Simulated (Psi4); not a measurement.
Geometry relaxation, with input and output: SiH (part 1 of 2)

- system: SiH, multiplicity 2
- method: CAM-B3LYP/def2-SVP, UKS (Psi4 1.11)

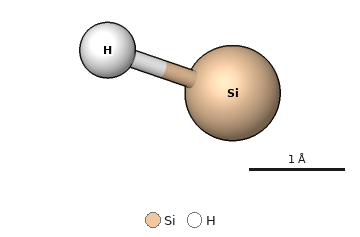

The structure as given in the input (ball-and-stick view, seen at a tilt). Bond lengths as drawn: H–Si 1.54 Å.

Summary

```json
{"quantity": "outcome", "value": "converged"}
{"quantity": "total energy", "value": "−289.893414 hartree"}
{"quantity": "basis functions", "value": "23"}
{"quantity": "⟨S²⟩", "value": "0.754"}
{"quantity": "dipole moment", "value": "0.24 D"}
{"quantity": "hardware", "value": "1 thread of AMD EPYC (Zen 5), 32 GiB of memory available, shared host"}
{"quantity": "wall time", "value": "2.9 s"}
{"quantity": "peak memory", "value": "0.28 GiB"}
```

Input (job.py)
```python
import psi4
from rdkit import Chem

psi4.set_memory('1600 MB')
psi4.set_num_threads(1)
psi4.set_output_file('run.log', False)

rd = Chem.SDMolSupplier('hsi.sdf', removeHs=False, sanitize=False)[0]
xyz = rd.GetConformer().GetPositions()
atoms = '\n'.join(f'{a.GetSymbol()} {x:.4f} {y:.4f} {z:.4f}' for a, (x, y, z) in zip(rd.GetAtoms(), xyz))
m = psi4.geometry('0 2\n' + atoms + '\nsymmetry c1')

psi4.set_options({
    'basis': 'def2-SVP',
    'reference': 'uks',
    'geom_maxiter': 50,
})

e_tot, wfn = psi4.optimize('cam-b3lyp', molecule=m, return_wfn=True)
print('E =', round(e_tot, 9))
print(m.to_string(dtype='xyz', units='Angstrom'))
```

File hsi.sdf
```

     RDKit          3D

  2  1  0  0  0  0  0  0  0  0999 V2000
    0.1868    0.6294    0.1738 Si  0  0  0  0  0  1  0  0  0  0  0  0
    0.8924   -0.7186    0.4153 H   0  0  0  0  0  0  0  0  0  0  0  0
  2  1  1  0
M  RAD  1   1   2
M  END
$$$$
```

Launched with:
```bash
python job.py
```

Log
```
-----------------------------------------

    			 OPTKING 3.0: for geometry optimizations

    			        with contributions from

    			-----------------------------------------

		 -- Optimization Parameters --
	GEOM_MAXITER                   =              50
	ALG_GEOM_MAXITER               =              50
	PRINT                          =               1
	OPT_TYPE                       =             MIN
	STEP_TYPE                      =             RFO
	PROGRAM                        =            PSI4
	STEEPEST_DESCENT_TYPE          =         OVERLAP
	CONJUGATE_GRADIENT_TYPE        =        FLETCHER
	OPT_COORDINATES                =        INTERNAL
	RFO_FOLLOW_ROOT                =           False
	RFO_ROOT                       =               0
	ACCEPT_SYMMETRY_BREAKING       =           False
	DYNAMIC_LVL                    =               0
	DYNAMIC_LVL_MAX                =               0
	IRC_STEP_SIZE                  =             0.2
	IRC_DIRECTION                  =         FORWARD
	IRC_POINTS                     =              20
	IRC_MODE                       =          NORMAL
	IRC_CONVERGENCE                =            -0.7
	INTRAFRAG_STEP_LIMIT           =             0.5
	INTRAFRAG_STEP_LIMIT_MIN       =           0.001
	INTRAFRAG_STEP_LIMIT_MAX       =             1.0
	INTERFRAG_STEP_LIMIT           =             0.5
	INTERFRAG_STEP_LIMIT_MIN       =           0.001
	INTERFRAG_STEP_LIMIT_MAX       =             1.0
	ENSURE_BT_CONVERGENCE          =           False
	SIMPLE_STEP_SCALING            =           False
	CONSECUTIVE_BACKSTEPS          =               0
	RFO_NORMALIZATION_MAX          =             100
	RSRFO_ALPHA_MAX                =     100000000.0
	PRINT_TRAJECTORY_XYZ_FILE      =           False
	WRITE_TRAJECTORY               =           False
	FROZEN_DISTANCE                =
	FROZEN_BEND                    =
gradient() will perform analytic gradient computation.

   => Loading Basis Set <=

    Name: DEF2-SVP
    Role: ORBITAL
    Keyword: BASIS

         ---------------------------------------------------------
                                   SCF
                              UKS Reference
                        1 Threads,   1525 MiB Core
         ---------------------------------------------------------

  ==> Geometry <==

    Molecular point group: c1
    Full point group: C_inf_v

    Geometry (in Angstrom), charge = 0, multiplicity = 2:

       Center              X                  Y                   Z               Mass
    ------------   -----------------  -----------------  -----------------  -----------------
         SI           0.000000000000    -0.000000000000     0.053566301291    27.976926534650
         H           -0.000000000000     0.000000000000    -1.486984772189     1.007825032230

  Running in c1 symmetry.

  Rotational constants: A = ************  B =      7.30178  C =      7.30178 [cm^-1]
  Rotational constants: A = ************  B = 218901.85217  C = 218901.85217 [MHz]
  Nuclear repulsion =    4.808981069770922

  Charge       = 0
  Multiplicity = 2
  Electrons    = 15
  Nalpha       = 8
  Nbeta        = 7

  ==> Algorithm <==

  SCF Algorithm Type is DF.
  DIIS enabled.
  MOM disabled.
  Fractional occupation disabled.
  Guess Type is SAD.
  Energy threshold   = 1.00e-08
  Density threshold  = 1.00e-08
  Integral threshold = 1.00e-12

  ==> Primary Basis <==

  Basis Set: DEF2-SVP
    Blend: DEF2-SVP
    Number of shells: 11
    Number of basis functions: 23
    Number of Cartesian functions: 24
    Spherical Harmonics?: true
    Max angular momentum: 2

  ==> DFT Potential <==

   => LibXC <=

    Version 7.1.2

   => Composite Functional: CAM-B3LYP <=

    CAM-B3LYP Hyb-GGA Exchange-Correlation Functional

    Deriv               =              1
    GGA                 =           TRUE
    Meta                =          FALSE

    Exchange Hybrid     =           TRUE
    MP2 Hybrid          =          FALSE

   => Exchange Functionals <=

    0.3500         Becke 88 [omega = 0.3300]
    0.4600   Short-range recipe for B88 functional - erf [omega = 0.3300]

   => Exact (HF) Exchange <=

    0.4600            HF,LR [omega = 0.3300]
    0.1900               HF

   => Correlation Functionals <=

    0.1900   Vosko, Wilk & Nusair (VWN5)
    0.8100   Lee, Yang & Parr

   => LibXC Density Thresholds  <==

    XC_HYB_GGA_XC_CAM_B3LYP:  1.00E-14

   => Molecular Quadrature <=

    Radial Scheme          =       TREUTLER
    Pruning Scheme         =           NONE
    Nuclear Scheme         =       TREUTLER

    Blocking Scheme        =         OCTREE
    BS radius alpha        =              1
    Pruning alpha          =              1
    Radial Points          =             75
    Spherical Points       =            302
    Total Points           =          42916
    Total Blocks           =            384
    Max Points             =            256
 [-0.00000000  0.00000000 -0.00184842]]
	   0.151983

	         Geometry (au)                                       Gradient (au)
   0.0000000000  -0.0000000000   0.1012256390		   0.0000000000  -0.0000000000   0.0018473022
  -0.0000000000   0.0000000000  -2.8099939722		  -0.0000000000   0.0000000000  -0.0018484249

	        --- Internal Coordinate Step in ANG or DEG, aJ/ANG or AJ/DEG ---
	-------------------------------------------------------------------------------
	           Coordinate      Previous         Force          Change          New
	           ----------      --------        ------          ------        ------
	               R(1,2)       1.54055       -0.01522       -0.00643       1.53412
	-------------------------------------------------------------------------------

	                            ===> Fragment 1 <==

	 Z (Atomic Numbers)          Masses                          Geom
	      14.000000            27.976927          0.00000000 -0.00000000  0.09514737
	       1.000000             1.007825         -0.00000000  0.00000000 -2.80391570

	 - Coordinate -           - BOHR/RAD -       - ANG/DEG -
	 R(1,2)           =         2.899063           1.534118

	                                 ==> Convergence Check <==

	Measures of convergence in internal coordinates in au.

	Criteria marked as inactive (o), active & met (*), and active & unmet ( ).

	----------------------------------------------------------------------------------------------~
	   Step    Total Energy     Delta E     Max Force     RMS Force      Max Disp      RMS Disp   ~
	----------------------------------------------------------------------------------------------~
	  Convergence Criteria     1.00e-06 *    3.00e-04 *             o    1.20e-03 *             o~
	----------------------------------------------------------------------------------------------~
	     1    -289.89340312   -2.90e+02      1.85e-03      1.85e-03 o    1.22e-02      1.22e-02 o  ~
	----------------------------------------------------------------------------------------------

 [ 0.00000000 -0.00000000 -0.00000377]]

 	   0.151742

	   0.151742

	         Geometry (au)                                       Gradient (au)
   0.0000000000  -0.0000000000   0.1008029453		  -0.0000000000  -0.0000000000   0.0000026356
  -0.0000000000   0.0000000000  -2.7982601195		   0.0000000000  -0.0000000000  -0.0000037706

	Current energy:      -289.8934144166
	Energy change for the previous step:
		Actual       :        -0.0000113011
		Projected    :        -0.0000112318

	        --- Internal Coordinate Step in ANG or DEG, aJ/ANG or AJ/DEG ---
	-------------------------------------------------------------------------------
	           Coordinate      Previous         Force          Change          New
	           ----------      --------        ------          ------        ------
	               R(1,2)       1.53412       -0.00003       -0.00001       1.53411
	-------------------------------------------------------------------------------

	                            ===> Fragment 1 <==

	 Z (Atomic Numbers)          Masses                          Geom
	      14.000000            27.976927          0.00000000 -0.00000000  0.10079239
	       1.000000             1.007825         -0.00000000  0.00000000 -2.79824957

	 - Coordinate -           - BOHR/RAD -       - ANG/DEG -
	 R(1,2)           =         2.899042           1.534107

	                                 ==> Convergence Check <==

	Measures of convergence in internal coordinates in au.

	Criteria marked as inactive (o), active & met (*), and active & unmet ( ).

	----------------------------------------------------------------------------------------------
	   Step    Total Energy     Delta E     Max Force     RMS Force      Max Disp      RMS Disp
	----------------------------------------------------------------------------------------------
	  Convergence Criteria     1.00e-06 *    3.00e-04 *             o    1.20e-03 *             o
	----------------------------------------------------------------------------------------------
	     2    -289.89341442   -1.13e-05      3.20e-06 *    3.20e-06 o    2.11e-05 *    2.11e-05 o  ~
	----------------------------------------------------------------------------------------------

	                      ===> Final Convergence Report <===

	----------------------------------------------------------------------------
	|   Required Criteria    |  One or More Criteria  |   Alternate Criteria   |
	----------------------------------------------------------------------------
	| [x]     max_force      | [ ]       max_DE       |                        |
	|                        | [x]      max_disp      |                        |
	----------------------------------------------------------------------------

	Fragment 1 (Ang)

	   Si   0.0000000000  -0.0000000000   0.0533370363
	    H  -0.0000000000   0.0000000000  -1.4807698996

	==> Optimization Summary <==

	Measures of convergence in internal coordinates in au. (Any backward steps not shown.)

	---------------------------------------------------------------------------------------------------------------  ~

	 Step         Total Energy             Delta E       MAX Force       RMS Force        MAX Disp        RMS Disp   ~

	---------------------------------------------------------------------------------------------------------------  ~

	     1    -289.893403115454   -289.893403115454      0.00184786      0.00184786      0.01215655      0.01215655  ~
	     2    -289.893414416585     -0.000011301131      0.00000320      0.00000320      0.00002111      0.00002111  ~
	----------------------------------------------------------------------------------------------------------------

         0.00000000 -0.00000000  0.10122564
	       1.000000             1.007825         -0.00000000  0.00000000 -2.80999397

	 - Coordinate -           - BOHR/RAD -       - ANG/DEG -
	 R(1,2)           =         2.911220           1.540551

	        --- Internal Coordinate Step in ANG or DEG, aJ/ANG or AJ/DEG ---
	-------------------------------------------------------------------------------
	           Coordinate      Previous         Force          Change          New
	           ----------      --------        ------          ------        ------
	               R(1,2)       1.54055       -0.01522       -0.00643       1.53412
	-------------------------------------------------------------------------------

	                                 ==> Convergence Check <==

	Measures of convergence in internal coordinates in au.

	Criteria marked as inactive (o), active & met (*), and active & unmet ( ).
```
